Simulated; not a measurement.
# Atomic motion in the optical modes of TlCl

TlCl, hexagonal, space group P6₃/mmc (No. 194), with a = 5.348 Å and c = 6.306 Å. The arrows show how the atoms move in one of the vibrations at the zone centre; half a period later all arrows turn round. Modes computed with PBEsol by linear response, at the computed lattice constants.

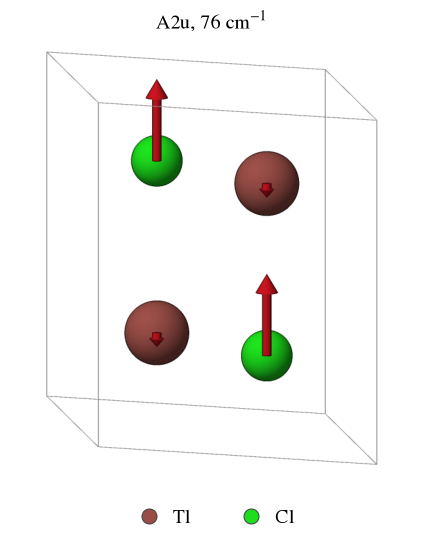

The A2u mode at 76 cm⁻¹: Cl has 85 % of the kinetic energy. It absorbs infrared light. The electric field that a polar vibration sets up near the zone centre splits off a longitudinal mode at a higher frequency, which isn't drawn here.

This is a hypothetical crystal: its structure was drawn up for calculations, not measured. Its layers are held together partly by dispersion forces, which PBEsol leaves out, so spacings and soft modes between them are uncertain.

Measured cost: 3.7 min on 4 threads of Arm Neoverse V2, shared host (DFPT phonons and Raman tensors, PBEsol, TlCl, 4 atoms, k-mesh 6×6×4, cutoff 420 eV).
